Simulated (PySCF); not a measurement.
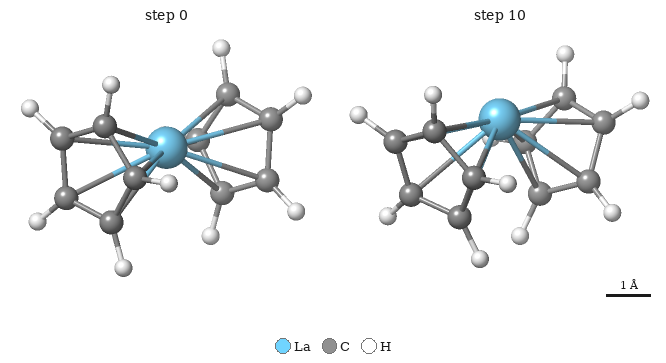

The structure of C10H10La (charge +1) before (left) and after (right) a relaxation, at one scale.

A ball-and-stick model, seen from a free direction.

The start is a saddle point found before, displaced along its imaginary mode.

Level of theory: PySCF, RKS PBE0, La lcecp-1-SVP with ECP46, C def2-SVP, H def2-SVP; non-relativistic Hamiltonian with scalar-relativistic core potentials; density fitting. 

### What changed between the two?

The run was cut off at its time limit before the relaxation converged, so the last structure is only a point on the way. The largest moves after the best rigid fit, 0.83 Å, are those of H atoms. Largest moves by element: H 0.83 Å, La 0.67 Å, C 0.54 Å. Among the contacts that change: C–La 2.787 → 2.754 Å, C–La 2.804 → 2.771 Å. Over 10 geometry steps the energy falls by 0.293 eV. Largest force component: 0.19 eV/Å at the start, 0.37 eV/Å at the end.

Run time: the PySCF run behind this (21 atoms in its input) was stopped at its time limit after 13 min of wall time on 4 threads of Intel Xeon 6975P-C (Granite Rapids). The host was shared with other jobs, which can slow a run.
